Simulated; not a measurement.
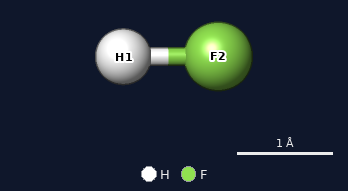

Starting structure of HF. A ball-and-stick model, seen face on.

It is one of the separated reactants of a reaction.

The calculation used an electronic-structure code, RKS PBE0-D4/def2-TZVP.

The input:
```yaml
crystal:
  periodic: [false, false, false]
  atoms:
    - {symbol: H, position_ang: [0.559488, 0.210236, 1.292136]}
    - {symbol: F, position_ang: [-0.243841, -0.391146, 1.242560]}
basis:
  gaussian: {orbitals: def2-TZVP}
hamiltonian: {xc: pbe0, dispersion: d4}
relax: {f_tol: 0.005, max_steps: 200}
```

Launched with:
```bash
dft run in.yaml --threads 4 --pin off --events-out ev --progress --plain --max-ram 9574MiB
```

What does the optimiser find from here?

The energy falls by 0.179 eV in 4 geometry steps. Largest force component: 3.1 eV/Å at the start, 0.0007 eV/Å at the end. The largest moves after the best rigid fit, 0.042 Å, are those of H1 and F2. By element the largest moves are F 0.042 Å, H 0.042 Å. Near-neighbour distances that change, for instance: H1–F2 1.005 → 0.920 Å.

Final geometry:

```xyz
2

H     0.5256    0.1849    1.2900
F    -0.2100   -0.3658    1.2446
```

Cost: the PBE0-D4/def2-TZVP relaxation behind this (2 atoms in its input) took 0.4 s of wall time on 4 threads of Intel Xeon 6975P-C. The host was shared, so the time is rough. The program was a development build.
